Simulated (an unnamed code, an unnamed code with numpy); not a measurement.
# Band extrema and thermoelectric coefficients of In5Ga3As8 (alloy, x = 0.375, one random ordering in a cell of 16 atoms, cell built by hand), part 4 of 4

Wanted: the gap, valleys, effective masses and constant-relaxation-time transport of In5Ga3As8 (alloy, x = 0.375, one random ordering in a cell of 16 atoms, cell built by hand).

unnamed code; DFT r2SCAN, scalar-relativistic, plane waves, PAW; PAW set soft_1.

So far, gap on the ground-state mesh (eV): step 2 (a first look on a coarse mesh) 0.327; step 3 (relaxing cell and atoms) 0.174; step 4 (relaxing cell and atoms, k-mesh 6×6×6, smearing width 0.01 eV) 0.180; step 5 (relaxing cell and atoms, k-mesh 6×6×6, smearing width 0.01 eV) 0.180; step 7 (k-mesh 6×6×6, smearing width 0.01 eV, other band count) 0.180.

The structure was built from a prototype and need not be the compound's stable phase.

## (8) Transport from the interpolated bands

Boltzmann transport with one relaxation time: doping only moves the chemical potential, and τ drops out of the Seebeck and Hall coefficients.

This step: DFT r2SCAN, scalar-relativistic, plane waves, PAW; PAW set soft_1 (unnamed code with numpy post-processing).

This step gave:

- hole density-of-states mass at 300 K: 0.998 m_e, all valleys
- electron density-of-states mass at 300 K: 0.0581 m_e, all valleys; rough where light
- gap used: 0.18 eV

Rigid bands, constant relaxation time; rows that the mesh does not resolve are left out; y agrees with x. Transport, by row:

```
T (K)  doping (cm^-3, + holes)  mu - E_VBM (eV)  S x (uV/K)  S z (uV/K)  sigma/tau x (1/(Ω m s))  sigma/tau z (1/(Ω m s))  kappa_e/tau x (W/(m K s))  kappa_e/tau z (W/(m K s))  S² sigma/tau x (W/(m K² s))  S² sigma/tau z (W/(m K² s))  R_H, B along z (cm³/C)  Lorenz number (1e-8 V²/K²)  conductivity mass (m_e)  minority/majority carriers  mean S with tau ~ 1/DOS (uV/K)
  300                 -1.00e21            1.441       -22.8       -23.3                  9.37e19                  7.91e19                    6.73e14                    5.70e14                      4.86e10                      4.29e10                -0.00385                         2.4                    0.317                    1.60e-26                            -8.4
  300                 -3.00e20            1.192       -24.6       -22.2                  3.40e19                  3.11e19                    2.69e14                    2.36e14                      2.07e10                      1.53e10                 -0.0138                         2.6                    0.256                    7.90e-22                            21.9
  300                 -1.00e20           0.9521       -21.5       -22.5                  1.75e19                  1.61e19                    1.33e14                    1.28e14                       8.13e9                       8.16e9                 -0.0562                        2.56                    0.165                    2.50e-17                            26.9
  300                  1.00e18           0.0827       437.5       438.7                  5.22e16                  4.89e16                    1.56e12                    1.51e12                       9.99e9                       9.41e9                   0.225                        10.1                    0.556                       0.008                          -342.5
  300                  3.00e18           0.0538         413       416.6                  1.45e17                  1.36e17                    1.49e12                    1.42e12                      2.48e10                      2.36e10                    1.51                        3.44                    0.595                     8.80e-4                            27.5
  300                  1.00e19           0.0203       321.6       325.3                  4.81e17                  4.51e17                    3.70e12                    3.51e12                      4.97e10                      4.77e10                   0.499                        2.57                    0.599                     7.30e-5                           208.2
  300                  3.00e19          -0.0144         238       241.2                  1.45e18                  1.37e18                    1.10e13                    1.05e13                      8.21e10                      7.96e10                   0.159                        2.54                    0.595                     6.30e-6                           161.2
  300                  1.00e20          -0.0647       163.7       165.9                  5.00e18                  4.77e18                    3.74e13                    3.60e13                      1.34e11                      1.31e11                  0.0415                         2.5                    0.573                     2.70e-7                              98
  300                  3.00e20          -0.1328       106.4       108.6                  1.69e19                  1.64e19                    1.12e14                    1.10e14                      1.91e11                      1.93e11                  0.0132                        2.22                    0.505                     6.50e-9                            73.7
  300                  1.00e21          -0.2693        41.7        42.8                  6.18e19                  6.17e19                    4.19e14                    4.17e14                      1.08e11                      1.13e11                 0.00466                        2.26                    0.456                    9.90e-12                            28.6
  600                 -3.00e20            1.173         -53       -47.8                  3.45e19                  3.10e19                    5.78e14                    5.13e14                      9.69e10                      7.09e10                 -0.0145                        2.78                    0.254                    4.00e-11                            29.3
  600                 -1.00e20           0.9343       -38.4         -37                  1.74e19                  1.63e19                    2.75e14                    2.56e14                      2.57e10                      2.23e10                 -0.0575                        2.63                    0.166                     1.20e-8                            42.6
  600                 -3.00e19           0.6391       -42.7         -42                  8.45e18                  8.02e18                    1.19e14                    1.13e14                      1.54e10                      1.42e10                  -0.208                        2.35                    0.102                     1.20e-5                            -3.6
  600                  1.00e18            0.193       -65.9       -64.6                  5.34e17                  5.14e17                    3.90e13                    3.78e13                       2.32e9                       2.15e9                   -3.97                        12.2                        -                         0.5                          -182.3
  600                  3.00e18            0.162        67.6        69.6                  4.59e17                  4.42e17                    4.72e13                    4.58e13                       2.09e9                       2.14e9                   -3.24                        17.2                        -                        0.17                          -217.7
  600                  1.00e19            0.107       312.4       315.5                  6.51e17                  6.27e17                    3.98e13                    3.86e13                      6.35e10                      6.25e10                  -0.372                        10.2                    0.449                       0.023                          -263.4
  600                  3.00e19           0.0477       329.9       333.2                  1.65e18                  1.60e18                    3.28e13                    3.19e13                      1.80e11                      1.77e11                   0.104                        3.32                    0.519                      0.0026                          -156.3
  600                  1.00e20           -0.026         248         251                  5.51e18                  5.35e18                    6.90e13                    6.74e13                      3.39e11                      3.37e11                   0.042                        2.09                    0.516                     1.90e-4                           100.1
  600                  3.00e20           -0.112       164.7       167.1                  1.74e19                  1.70e19                    1.97e14                    1.94e14                      4.71e11                      4.76e11                  0.0143                        1.89                     0.49                     1.20e-5                             115
  600                  1.00e21          -0.2614        77.4        78.3                  5.93e19                  5.92e19                    6.92e14                    6.86e14                      3.55e11                      3.63e11                 0.00466                        1.94                    0.476                     2.10e-7                            52.3
  900                 -1.00e20           0.9052       -61.2       -58.3                  1.70e19                  1.59e19                    4.38e14                    4.00e14                      6.38e10                      5.41e10                 -0.0594                        2.84                    0.169                     1.50e-5                            43.9
  900                 -3.00e19           0.6196       -67.2       -66.3                  8.12e18                  7.70e18                    1.76e14                    1.66e14                      3.66e10                      3.38e10                  -0.211                         2.4                    0.106                       0.002                            -8.6
  900                  3.00e18           0.2557       -30.5       -26.8                  1.63e18                  1.57e18                    1.53e14                    1.49e14                       1.51e9                       1.13e9                   -1.14                        10.5                        -                        0.53                          -134.8
  900                  1.00e19            0.205          93        98.1                  1.48e18                  1.44e18                    1.82e14                    1.77e14                      1.28e10                      1.38e10                  -0.842                        13.6                        -                        0.17                          -167.4
  900                  3.00e19           0.1297       271.3       275.5                  2.10e18                  2.04e18                    1.57e14                    1.53e14                      1.54e11                      1.55e11                  -0.118                        8.33                    0.419                        0.03                          -208.1
  900                  1.00e20           0.0299         278       280.6                  5.75e18                  5.64e18                    1.32e14                    1.28e14                      4.45e11                      4.44e11                  0.0335                        2.54                    0.494                      0.0028                          -129.4
  900                  3.00e20          -0.0785       199.3       201.2                  1.72e19                  1.69e19                    2.65e14                    2.60e14                      6.81e11                      6.85e11                  0.0146                        1.71                    0.495                     2.40e-4                            78.4
  900                  1.00e21          -0.2455       104.5       105.2                  5.57e19                  5.56e19                    8.59e14                    8.48e14                      6.08e11                      6.15e11                 0.00469                        1.71                    0.506                     8.50e-6                              67
```

Mean of the diagonal. The Seebeck coefficient by p-type doping:

```
p-type doping (cm^-3)  300 K (μV/K)  600 K (μV/K)  900 K (μV/K)
               1.0e17             -             -             -
               1.0e18           438         -65.5             -
               3.0e18           414          68.3         -29.2
               1.0e19           323           313          94.7
               3.0e19           239           331           273
               1.0e20           164           249           279
               3.0e20           107           166           200
               1.0e21          42.1          77.7           105
```

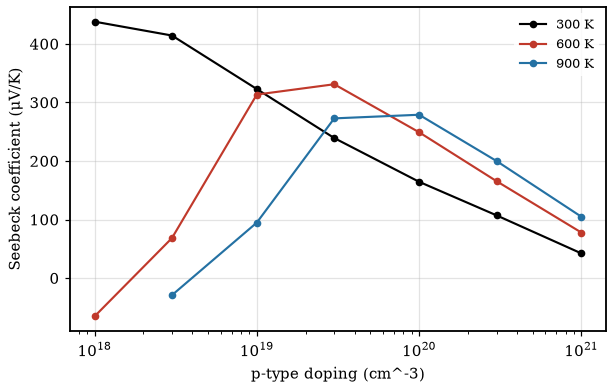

Seebeck coefficient against p-type doping.

The density of states has structure finer than the step of the table below, so its rows give means over 0.2 eV, whole bins alone (the curve runs from -1.5 to 1.68 eV). Peaks (eV: height): -1.46: 12.1, -1.20: 12.9, -0.90: 11.1, -0.52: 5.90.

Density of states against energy, zero at the valence-band maximum; means over each step:

```
energy (eV)  density of states (states/eV/cell)
       -1.4                                10.6
       -1.2                                10.6
       -1.0                                8.83
       -0.8                                7.82
       -0.6                                5.00
       -0.4                                3.39
       -0.2                                2.15
        0.0                               0.326
        0.2                             0.00645
        0.4                              0.0247
        0.6                              0.0454
        0.8                              0.0838
        1.0                               0.253
        1.2                               0.661
        1.4                                1.53
```

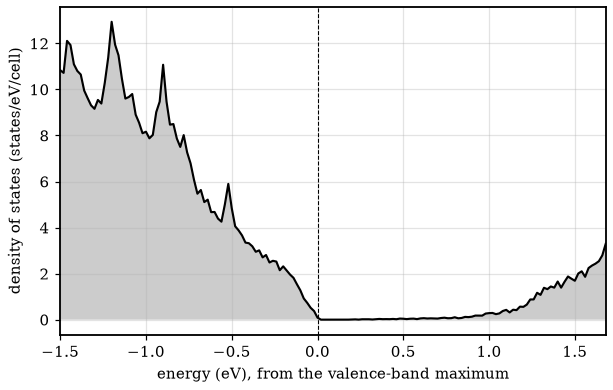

Density of states, plotted against energy.

The hot, lightly doped rows show conduction by both carriers. Its onset is set by the gap, which a semilocal level does not get right.

Settings: bands on 6×6×6 points, 213 star functions (5 a point), sums on 42×42×48; no shift of the gap.

The thermal density-of-states mass of electrons, 0.058 mₑ, differs from 0.016 mₑ from the curvature and the valley count: the sum on the mesh is rough for so light a band.

## (9) Summary of results

| Property | Result |
| --- | --- |
| gap | 0.180 eV, direct |
| valence-band maximum | Γ |
| conduction-band minimum | Γ |
| electron masses (mₑ) | 0.0146, 0.0146, 0.0203 |
| hole masses along [100], from the top branch down (mₑ) | 3, 0.0141, 0.528 |
| hole masses along [001], from the top branch down (mₑ) | 0.411, 0.411, 0.0202 |
| Seebeck coefficient at 300 K, p-type 1e19 cm⁻³ (x, y, z) | 322, 322, 325 µV/K |

In words: In5Ga3As8 (alloy, x = 0.375, one random ordering in a cell of 16 atoms, cell built by hand) has a direct gap of 0.18 eV at this level, from Γ to Γ, with conductivity masses of 0.016 mₑ (from the curvature) for electrons and 0.56 mₑ (thermal average) for holes. It turns non-parabolic quickly (4.4 per eV), so the mass rises with filling. The valence top is 2-fold degenerate, so holes have several branches whose masses depend on direction. At 1e20 cm⁻³ and 300 K the power factor over τ is larger for holes, by a factor of 16; equal relaxation times are assumed, which favours heavy bands. At low doping and high temperature, carriers excited across this gap cut the Seebeck coefficient and raise the Lorenz number. Semilocal functionals usually give gaps that are too small, and light masses that are too light along with them. Spin–orbit coupling is left out, which can shift and split bands of the heavier elements. The PAW files were made for PBE, whichever functional acts on the valence electrons. One small ordered cell stands for the alloy; a random alloy has other splittings and another bowing.

Measured cost of this study's runs, whether or not they are used above (unnamed code, r2SCAN, In5Ga3As8, 16 atoms, cutoff 500 eV), all on 4 threads of Intel Xeon at 2.50GHz (Skylake/Cascade Lake), shared host:

| run | k-mesh | dense mesh | runs | wall time |
| --- | --- | --- | --- | --- |
| SCF | 4×4×4 | – | 1 | 2.8 min |
| cell relaxation | 4×4×4 | – | 1 | 12 min |
| cell relaxation | 6×6×6 | – | 2 | 12 to 13 min each |
| SCF, dense-mesh levels and bands, from a saved state | 6×6×6 | 6×6×6 | 1 | 6.5 min |
| SCF and states at listed k-points, from a saved state | 6×6×6 | – | 1 | 11 min |

Each time is that of one step. Some steps read the files of earlier runs, which need not all be listed here.

[Launcher and loader lines and one remark on files are left out of these logs.]

[Logs are printed without paths, hosts, clocks, repeated set-up lines and the standing remarks that a program may print on its own settings, such as how far it seeks lower states.]

[Hosts, paths, dates, database ids (printed as entryN), source tags and the programs' standing remarks are cut or masked in the printed files.]
